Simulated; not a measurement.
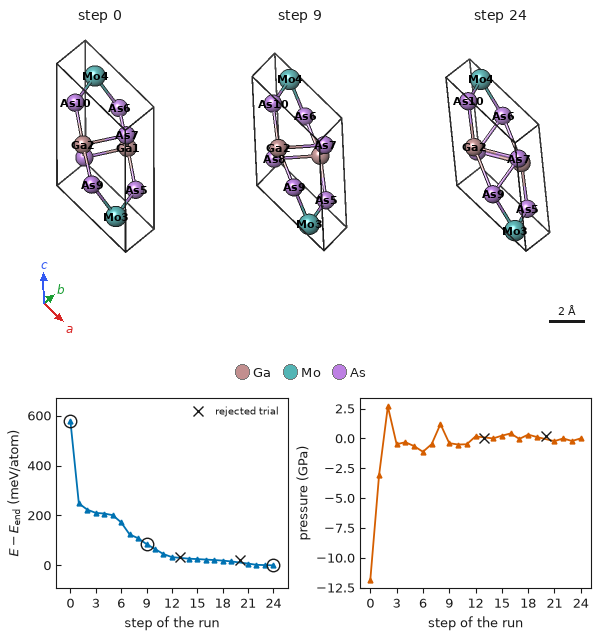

Frames of a relaxation of solid GaMoAs₃ (built on the CoNiO3-2 type type), marked on the history of the run. The picture is a ball-and-stick view of the cell of the calculation, seen slightly off an axis.

Theory: DFT, PBEsol, plane waves, PAW.

Input
```yaml
crystal:
  lattice:
    - [6.64188533, 0.0, 0.0]
    - [-3.24897009, 5.79376326, 0.0]
    - [-3.27376781, -1.88696017, 6.1888134]
  atoms:
    - { symbol: Ga, position: [0.683719, 0.835758, 0.523294] }
    - { symbol: Ga, position: [0.313561, 0.162176, 0.476612] }
    - { symbol: Mo, position: [0.712577, 0.353937, 0.068116] }
    - { symbol: Mo, position: [0.287914, 0.646354, 0.932458] }
    - { symbol: As, position: [0.824509, 0.777027, 0.267949] }
    - { symbol: As, position: [0.512176, 0.952962, 0.733628] }
    - { symbol: As, position: [0.781406, 0.562898, 0.732036] }
    - { symbol: As, position: [0.218782, 0.436929, 0.267159] }
    - { symbol: As, position: [0.488584, 0.047513, 0.2656] }
    - { symbol: As, position: [0.17677, 0.224445, 0.733149] }
kpoints:
  mp_grid: { grid: [4, 4, 4] }
hamiltonian:
  xc: pbesol
scf:
  occupations: { method: fermi_dirac, width: 0.03 }
relax:
  f_tol: 0.01
  cell: {}
  max_steps: 120
```

Run as
```bash
dft run input.yaml --threads 4 --pin off --max-ram 4608MiB --backend cpu --events-out ev --progress --plain --runs-dir out
```

### Describe the path.

The run was cut off at its time limit before the relaxation converged, so the last structure is only a point on the way. After 22 accepted moves (24 points after the start) the energy has fallen by 579 meV per atom. Largest force component: 1.7 eV/Å at the start, 0.068 eV/Å at the end. The pressure goes from −11.84 to 0.01 GPa. The line search rejected the trial steps at points 13, 20 of the run. The largest moves relative to the cell, 0.77 Å, are those of As5 and As10. As5 goes roughly along [−1 0 −3]. By element the largest moves are As 0.77 Å, Mo 0.73 Å, Ga 0.41 Å. Cell: a 6.642 → 6.639 Å (0.0 %), b 6.643 → 6.527 Å (−1.7 %), c 7.251 → 6.497 Å (−10.4 %), α 90.4° → 95.2°, β 116.8° → 118.8°, γ 119.3° → 120.1°. Volume −19.4 %. Near-neighbour distances that change, for instance: As5–As6 3.981 → 2.531 Å, As9–As10 3.974 → 2.531 Å, As6–As8 3.789 → 2.602 Å, As5–As10 4.041 → 2.883 Å. New bonds form, among them: Ga1–Mo4 (3.66 → 2.59 Å), Ga2–Mo3 (3.66 → 2.59 Å). Bond angles that change, for instance: As5–Mo4–As8 74.3° → 114.7°, As5–Mo4–As6 89.7° → 56.2°, As6–Mo3–As7 75.4° → 108.3°. Within 0.06 Å the space group is P-1 at the start and P-1 at the end; at a tighter tolerance small leftover displacements or strains of the cell lower it. The run took 5.7 min on 4 threads of Intel(R) Xeon(R) Platinum 8488C (Sapphire Rapids), on a shared host, peak memory 1.1 GiB. From step 0 to 9: Mo and As atoms move most (0.51 Å), volume −19.1 %, energy −494 meV per atom. From step 9 to 24: As atoms move most (0.66 Å), volume −0.4 %, energy −85.2 meV per atom.
